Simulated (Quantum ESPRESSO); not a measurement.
# 1T-SnI2, 1 layer: a series in biaxial strain, part 3 of 7

Aim: how the results for 1T-SnI2, 1 layer change with biaxial strain.

Quantum ESPRESSO 7.5; plane-wave DFT, PBE, GBRV ultrasoft pseudopotentials.

So far. Step 2 (Variable-cell relaxation of the reference):  The last row is no step: it is a fresh SCF in the final cell with a new plane-wave basis, +14 meV from the row before, a sign that the cell is biased by the basis (Pulay stress). Step 3 (Relaxing the ions, -4 %): The relaxation lowers the energy by 12 meV an atom.

## (4) Ground state, -4 %

The self-consistent run of this member.

m0.scf.in

```
&control
  prefix = 'm0.scf'
  outdir = './out'
  pseudo_dir = './pseudo'
  calculation = 'scf'
  tprnfor = .true.
/
&system
  ibrav = 0
  nat = 3
  ntyp = 2
  ecutwfc = 40
  ecutrho = 200
  occupations = 'smearing'
  smearing = 'fd'
  degauss = 0.002
  nbnd = 18
/
&electrons
  conv_thr = 1e-09
  mixing_beta = 0.4
  electron_maxstep = 120
  mixing_mode = 'plain'
/
ATOMIC_SPECIES
  I   126.9045  i_pbe_v1.uspp.F.UPF
  Sn  118.7100  sn_pbe_v1.4.uspp.F.UPF
CELL_PARAMETERS angstrom
  4.32686041248000 0.00000000000000 0.00000000000000
  -2.16343020672000 3.74717103552000 0.00000000000000
  0.00000000000000 0.00000000000000 16.78885438200000
ATOMIC_POSITIONS crystal
  I   0.666666666700 0.333333333300 0.382271726100
  Sn  0.000000000000 0.000000000000 0.500000000000
  I   0.333333333300 0.666666666700 0.617728273900
K_POINTS automatic
  6 6 1 0 0 0
```

The run is started by

```bash
OMP_NUM_THREADS=1 mpirun -n 4 pw.x -nk 2 -in m0.scf.in > m0.scf.out
```

The log of the run:

```text
[banner, memory and clock lines left out]
Program PWSCF v.7.5 starts
[citation notice left out]

[...]
Message from routine setup:
[...]
bravais-lattice index     =            0
     lattice parameter (alat)  =       8.1766  a.u.
     unit-cell volume          =    1836.9362 (a.u.)^3
     number of atoms/cell      =            3
     number of atomic types    =            2
     number of electrons       =        28.00
     number of Kohn-Sham states=           18
     kinetic-energy cutoff     =      40.0000  Ry
     charge density cutoff     =     200.0000  Ry
     scf convergence threshold =      1.0E-09
     mixing beta               =       0.4000
     number of iterations used =            8  plain     mixing
     Exchange-correlation=  SLA  PW   PBX  PBC
                           (   1   4   3   4   0   0   0)

[...]
PseudoPot. # 1 for I  read from file:
     ./pseudo/i_pbe_v1.uspp.F.UPF
     Pseudo is Ultrasoft + core correction, Zval =  7.0
     Generated by new atomic code, or converted to UPF format
     Using radial grid of  893 points,  6 beta functions with:
                l(1) =   0
                l(2) =   0
                l(3) =   1
                l(4) =   1
                l(5) =   2
                l(6) =   2
     Q(r) pseudized with  8 coefficients,  rinner =    1.500   1.500   1.500
                                                       1.500   1.500

     PseudoPot. # 2 for Sn read from file:
     ./pseudo/sn_pbe_v1.4.uspp.F.UPF
     Pseudo is Ultrasoft + core correction, Zval = 14.0
     Generated by new atomic code, or converted to UPF format
     Using radial grid of  891 points,  6 beta functions with:
                l(1) =   0
                l(2) =   0
                l(3) =   1
                l(4) =   1
                l(5) =   2
                l(6) =   2
     Q(r) pseudized with  8 coefficients,  rinner =    1.350   1.350   1.350
                                                       1.350   1.350

     atomic species   valence    mass     pseudopotential
     I                 7.00   126.90450     I ( 1.00)
     Sn               14.00   118.71000     Sn( 1.00)

     12 Sym. Ops., with inversion, found

[...]
number of k points=     7  Fermi-Dirac smearing, width (Ry)=  0.0020
[...]
Dense  grid:    87935 G-vectors     FFT dimensions: (  40,  40, 144)

     Smooth grid:    62947 G-vectors     FFT dimensions: (  36,  36, 128)

     Check: negative core charge=   -0.000002

     Initial potential from superposition of free atoms

     starting charge      26.9997, renormalised to      28.0000

     negative rho (up, down):  1.401E-04 0.000E+00
     Starting wfcs are   17 randomized atomic wfcs +    1 random wfcs

     per-process dynamical memory:    38.5 Mb

     Self-consistent Calculation

     iteration #  1     ecut=    40.00 Ry     beta= 0.40
     Davidson diagonalization with overlap
     ethr =  1.00E-02,  avg # of iterations =  4.9

     Threshold (ethr) on eigenvalues was too large:
     Diagonalizing with lowered threshold

     Davidson diagonalization with overlap
     ethr =  9.84E-04,  avg # of iterations =  1.3

     negative rho (up, down):  8.123E-05 0.000E+00

     total energy              =    -290.61735905 Ry
     estimated scf accuracy    <       0.30797040 Ry

     iteration #  2     ecut=    40.00 Ry     beta= 0.40
[...]
negative rho (up, down):  5.710E-05 0.000E+00

[...]
total energy              =    -290.64308601 Ry
     estimated scf accuracy    <       0.02552260 Ry

     iteration #  3     ecut=    40.00 Ry     beta= 0.40
[...]
c_bands:  1 eigenvalues not converged
[...]
negative rho (up, down):  4.547E-05 0.000E+00

[...]
total energy              =    -290.65149417 Ry
     estimated scf accuracy    <       0.00296843 Ry

     iteration #  4     ecut=    40.00 Ry     beta= 0.40
[...]
negative rho (up, down):  4.390E-05 0.000E+00

[...]
total energy              =    -290.65189181 Ry
     estimated scf accuracy    <       0.00056776 Ry

     iteration #  5     ecut=    40.00 Ry     beta= 0.40
[...]
negative rho (up, down):  4.375E-05 0.000E+00

[...]
total energy              =    -290.65189462 Ry
     estimated scf accuracy    <       0.00015572 Ry

     iteration #  6     ecut=    40.00 Ry     beta= 0.40
[...]
negative rho (up, down):  4.365E-05 0.000E+00

[...]
total energy              =    -290.65192741 Ry
     estimated scf accuracy    <       0.00000465 Ry

     iteration #  7     ecut=    40.00 Ry     beta= 0.40
[...]
negative rho (up, down):  4.368E-05 0.000E+00

[...]
total energy              =    -290.65193086 Ry
     estimated scf accuracy    <       0.00000150 Ry

     iteration #  8     ecut=    40.00 Ry     beta= 0.40
[...]
negative rho (up, down):  4.391E-05 0.000E+00

[...]
total energy              =    -290.65193127 Ry
     estimated scf accuracy    <       0.00000004 Ry

     iteration #  9     ecut=    40.00 Ry     beta= 0.40
[...]
negative rho (up, down):  4.413E-05 0.000E+00

[...]
total energy              =    -290.65193129 Ry
     estimated scf accuracy    <       0.00000001 Ry

     iteration # 10     ecut=    40.00 Ry     beta= 0.40
[...]
negative rho (up, down):  4.458E-05 0.000E+00

[...]
End of self-consistent calculation

          k = 0.0000 0.0000 0.0000 (  7845 PWs)   bands (ev):

   -22.3298 -22.3298 -22.3160 -22.3140 -22.3140 -13.7931 -13.3944  -7.5903
    -3.3905  -2.4426  -2.4426  -2.2727  -2.2727  -1.6538   0.9417   1.6863
     1.6863   3.5622

          k = 0.0000 0.1925 0.0000 (  7822 PWs)   bands (ev):

   -22.3306 -22.3268 -22.3161 -22.3144 -22.3143 -13.6701 -13.3139  -7.5890
    -3.4951  -3.3608  -2.9449  -2.7839  -2.2984  -1.3332   1.2663   1.8498
     1.8715   3.9197

[...]
the Fermi energy is    -0.2779 ev

!    total energy              =    -290.65193130 Ry
     estimated scf accuracy    <          8.5E-10 Ry
     smearing contrib. (-TS)   =       0.00000000 Ry
     internal energy E=F+TS    =    -290.65193130 Ry

     The total energy is F=E-TS. E is the sum of the following terms:
     one-electron contribution =    -503.39351293 Ry
     hartree contribution      =     259.86734976 Ry
     xc contribution           =    -139.72808751 Ry
     ewald contribution        =      92.60231938 Ry

     convergence has been achieved in  10 iterations

     negative rho (up, down):  4.458E-05 0.000E+00

     Forces acting on atoms (cartesian axes, Ry/au):

     atom    1 type  1   force =     0.00000000    0.00000000   -0.00004027
     atom    2 type  2   force =     0.00000000   -0.00000000    0.00000000
     atom    3 type  1   force =     0.00000000    0.00000000    0.00004027

     Total force =     0.000057     Total SCF correction =     0.000054
     SCF correction compared to forces is large: reduce conv_thr to get better values

[...]
```

It took 12 s on 4 MPI ranks of Arm Neoverse V1, shared host; peak memory 0.3 GiB; 47 s of CPU time.

Read from the output:

```
free energy                          : -3954.5210 eV
Fermi energy                         : -0.2779 eV
valence top, on the run's zero       : -1.333 eV
conduction bottom, on the run's zero : 0.9417 eV
gap by band count                    : 2.275 eV
```

## (5) Electrostatic potential, -4 %

plot_num = 11 writes the bare and Hartree potential, from which vacuum levels or, in a crystal, the mean potential are read.

m0.pot.in

```
&inputpp
  prefix = 'm0.scf'
  outdir = './out'
  filplot = 'm0.pot.dat'
  plot_num = 11
/
```

The run is started by

```bash
OMP_NUM_THREADS=1 mpirun -n 4 pp.x -in m0.pot.in > m0.pot.out
```

The log of the run:

```text
[banner, memory and clock lines left out]
Program POST-PROC v.7.5 starts

          URL

     ./out/m0.scf.save/

     IMPORTANT: XC functional enforced from input :
     Exchange-correlation= PBE
                           (   1   4   3   4   0   0   0)
     Any further DFT definition will be discarded
     Please, verify this is what you really want

     Check: negative core charge=   -0.000002

     negative rho (up, down):  4.458E-05 0.000E+00

     Calling punch_plot, plot_num =  11
     Writing data to file  m0.pot.dat
     Message from routine chdens:
     namelist plot not found or invalid, exiting
```

It took 1.1 s on 4 MPI ranks; peak memory 0.1 GiB.

Numbers from this step:

- slope of the potential below: -2.08e-4 eV/Å
- lower vacuum line continued to the bottom atoms, over the valence top: 5.690 eV
- vacuum level at the lower face over the valence top of the mesh: 5.691 eV

Electrostatic potential energy of an electron; zero at the highest filled level of the SCF mesh. Table of potential energy, planar mean by z:

```
z (Å)  potential energy, planar mean (eV)
    0                                5.69
    1                                5.69
    2                                5.69
    3                                5.69
    4                                5.65
    5                                4.95
    6                               -5.74
    7                               -4.18
    8                               -5.38
    9                               -3.05
   10                               -7.21
   11                               -2.06
   12                                5.30
   13                                5.67
   14                                5.69
   15                                5.69
   16                                5.69
```

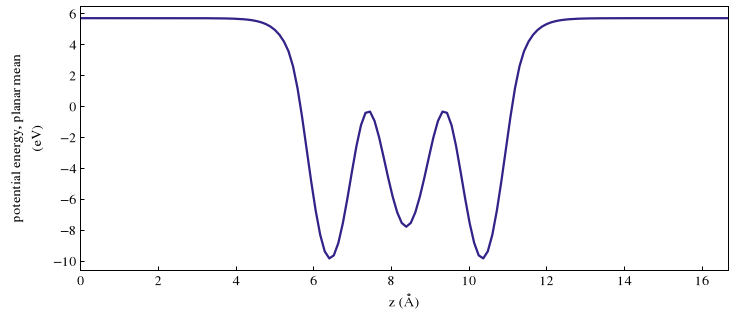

Potential energy, planar mean against z.

[end of part 3 of 7]

[Logs are printed without paths, hosts, clocks, repeated set-up lines and the standing remarks that a program may print on its own settings, such as how far it seeks lower states.]

[Hosts, paths, dates, database ids (printed as entryN), source tags and the programs' standing remarks are cut or masked in the printed files.]

[Maps of the electrostatic potential energy from the unnamed code leave out the sawtooth potential of an applied field or a dipole correction, so their vacuum need not be flat; planar profiles and work functions include it.]
